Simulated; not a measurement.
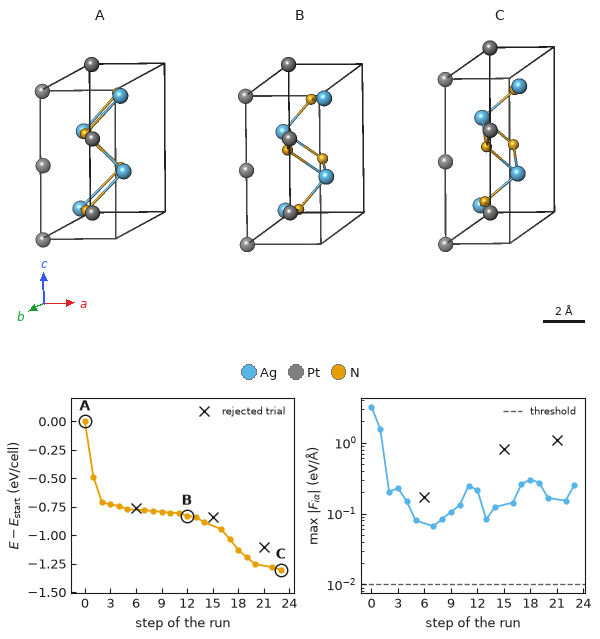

Frames of a relaxation of a crystal of Ag₂PtN₂ (built on the K2NiO2-139 type type), marked on the history of the run. Style: ball-and-stick. Shown: the cell of the calculation, reduced to other axes, from a free direction. Lengths and directions refer to the drawn axes.

Case: shaken.

Computed with DFT, PBEsol, plane waves, PAW.

Input file:
```yaml
crystal:
  lattice:
    - [-3.732759205, 3.7307973668, 10.4348510415]
    - [1.8843063279, -1.8380505822, 5.2140574768]
    - [1.8564686494, 1.828139629, -5.2076488586]
  atoms:
    - { symbol: Ag, position: [0.3197572065, 0.5918041199, -0.0256194401] }
    - { symbol: Ag, position: [0.1723275116, 0.4241782477, 0.0191977225] }
    - { symbol: Pt, position: [0.0042502829, -0.0255734375, -0.0237118393] }
    - { symbol: "N", position: [0.0798378284, 0.1902218989, 0.0128756561] }
    - { symbol: "N", position: [0.4086626633, 0.8343553898, -0.0066834841] }
    - { symbol: Ag, position: [0.8375746832, 0.63062977, 0.0652062059] }
    - { symbol: Ag, position: [0.6745219392, 0.3606281448, -0.002370832] }
    - { symbol: Pt, position: [0.5047669147, -0.0308622805, -0.027570165] }
    - { symbol: "N", position: [0.5836454682, 0.1602702032, -0.0235641544] }
    - { symbol: "N", position: [0.9249342572, 0.8232826012, 0.0180065632] }
kpoints:
  mp_grid: { grid: [6, 6, 6] }
hamiltonian:
  xc: pbesol
scf:
  occupations: { method: fermi_dirac, width: 0.05 }
relax:
  f_tol: 0.01
  cell: {}
  max_steps: 120
output:
  write_density: true
  write_potential: true
  elf: true
  volumetric_format: npy
```

Run as
```bash
dft run input.yaml --threads 2 --pin off --max-ram 2211MiB --backend cpu --events-out ev --progress --plain --runs-dir out
```

Q: What happens along the run?

A: The run was cut off at its time limit before the relaxation converged, so the last structure is only a point on the way. The energy falls by 1.301 eV per cell of the calculation in 20 accepted moves (23 points after the start). The largest force component goes from 3.2 to 0.26 eV/Å. The pressure goes from 5.45 to 0.08 GPa. The line search rejected the trial steps at points 6, 15, 21 of the run, counted from 0. N5 moves most relative to the cell: 1.05 Å along [0 −1 −3]. Largest moves by element: N 1.05 Å, Ag 0.57 Å, Pt 0.11 Å. The drawn cell changes as follows: a 3.741 → 3.200 Å (−14.5 %), b 5.823 → 5.890 Å (+1.1 %), c 7.387 → 8.212 Å (+11.2 %), α 108.1° → 110.8°, β 90.3° → 90.1°, γ 108.4° → 106.1°; the volume changes by −4.1 %. Among the contacts that change: Ag2–N5 2.598 → 3.443 Å, Ag1–N4 2.875 → 2.097 Å, Ag6–N9 2.800 → 3.460 Å, Ag7–N10 2.752 → 2.093 Å. Near contacts open, among them: Ag2–N5 (2.60 → 3.44 Å). Bond angles that change, for instance: Ag7–N9–Pt8 178.1° → 114.4°, Ag1–N5–Pt8 170.0° → 114.4°, Ag1–N9–Pt8 78.6° → 116.1°. The space group stays P1 (No. 1). From step 0 to 12: N5 moves most (0.71 Å), volume −0.9 %, energy −0.828 eV per cell of the calculation. From step 12 to 23: N atoms move most (0.60 Å), volume −3.3 %, energy −0.473 eV per cell of the calculation.

```
step  E − E(0), meV/atom  largest force component, eV/Å  pressure, GPa  volume, Å³/atom      note
   0                0.00                         3.2322           5.45           14.413          
   1              -48.57                         1.5450          -1.55           15.248          
   2              -70.86                         0.2042           0.42           14.778          
   3              -72.88                         0.2288          -0.06           14.815          
   4              -74.23                         0.1486          -0.57           14.816          
   5              -77.16                         0.0800           0.17           14.754          
   6              -76.31                         0.1702          -0.27           14.720  rejected
   7              -77.87                         0.0666           0.06           14.720          
   8              -78.70                         0.0836          -0.05           14.627          
   9              -79.24                         0.1056          -0.39           14.581          
  10              -80.11                         0.1313          -0.33           14.455          
  11              -80.30                         0.2482          -0.43           14.489          
  12              -82.83                         0.2148           0.53           14.286          
  13              -84.04                         0.0827           0.39           14.362          
  14              -88.30                         0.1242           0.15           14.338          
  15              -84.07                         0.8265          -1.69           14.328  rejected
  16              -94.65                         0.1425           0.16           14.248          
  17             -103.06                         0.2610          -0.42           14.181          
  18             -112.62                         0.3023           0.29           13.955          
  19             -119.12                         0.2739          -0.39           14.097          
  20             -125.35                         0.1667          -0.09           13.985          
  21             -110.09                         1.0909           5.03           13.377  rejected
  22             -127.91                         0.1522           0.14           13.877          
  23             -130.11                         0.2552           0.08           13.816
```

The PBEsol relaxation behind this (10 atoms in its input) was stopped at its time limit after 25 min of wall time on 2 threads of Arm Neoverse V2, with a peak memory of 1.3 GiB. The host was shared, and the program was a development build.
